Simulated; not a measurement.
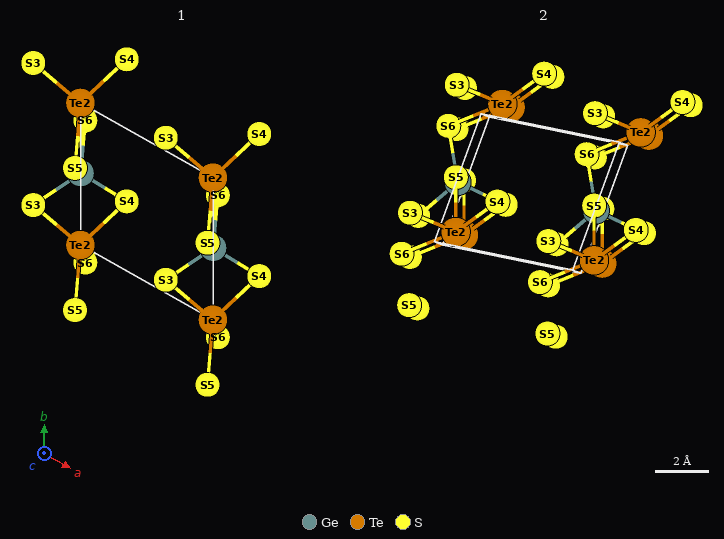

Two geometries of crystalline GeTeS4 (built on the BPS4-23 type type), drawn at one scale. One is the start of a relaxation, the other its converged end. The picture is a ball-and-stick view of the cell of the calculation, reduced to other axes, seen along the c axis. Lengths and directions refer to the drawn axes.

Theory: DFT, PBEsol, plane waves, PAW. Set-up: plane-wave cutoff 420 eV; k-point mesh 4 × 4 × 4; occupations fermi dirac; smearing width 0.05 eV; no spin polarisation; cell and atoms relaxed; force threshold 0.01 eV/Å; at most 120 steps.

### Which geometry has the lower energy?

Structure 2 is the relaxed one. Case: shaken. The atom that moves furthest relative to the cell is an S atom (1.48 Å roughly along −a). Largest moves by element: S 1.48 Å, Te 1.11 Å, Ge 0.28 Å. The drawn cell changes as follows: a 5.888 → 5.553 Å (−5.7 %), b 6.009 → 5.773 Å (−3.9 %), c 6.041 → 6.126 Å (+1.4 %), α 115.8° → 116.0°, β 100.4° → 107.6°, γ 110.9° → 76.2°; the volume changes by +1.3 %. Some distances before and after: S–Te 3.599 → 2.442 Å, S–Te 2.544 → 3.537 Å, S–Te 2.533 → 2.421 Å, S–Te 2.529 → 2.597 Å. New bonds form: S–Te (3.60 → 2.44 Å). Bonds break: S–Te (2.54 → 3.54 Å). Among the angles between lasting bonds that change: S–Te–S 120.6° → 164.6°, S–Te–S 124.7° → 81.5°, S–Ge–S 107.6° → 120.6°. The space group stays P1 (No. 1). The energy falls by 120 meV per atom in 45 accepted moves (52 points after the start). Largest force component: 1.4 eV/Å at the start, 0.0035 eV/Å at the end. Pressure: 1.02 GPa at the start and 0.00 GPa at the end. The line search rejected the trial steps at points 13, 18, 38, 45 of the run. The SCF was repeated 3 times at an unchanged geometry on a basis and grid sized afresh for the cell, which shifted the energy by 13.3 meV per atom at most.

The PBEsol relaxation behind this (6 atoms in its input) needed 7.3 min (wall time) on 2 threads of Arm Neoverse V2, with a peak memory of 0.54 GiB. Launch command: `dft run input.yaml --threads 2 --pin off --max-ram 2211MiB --backend cpu --events-out ev --progress --plain --runs-dir out`. The host was shared, and the program was a development build.
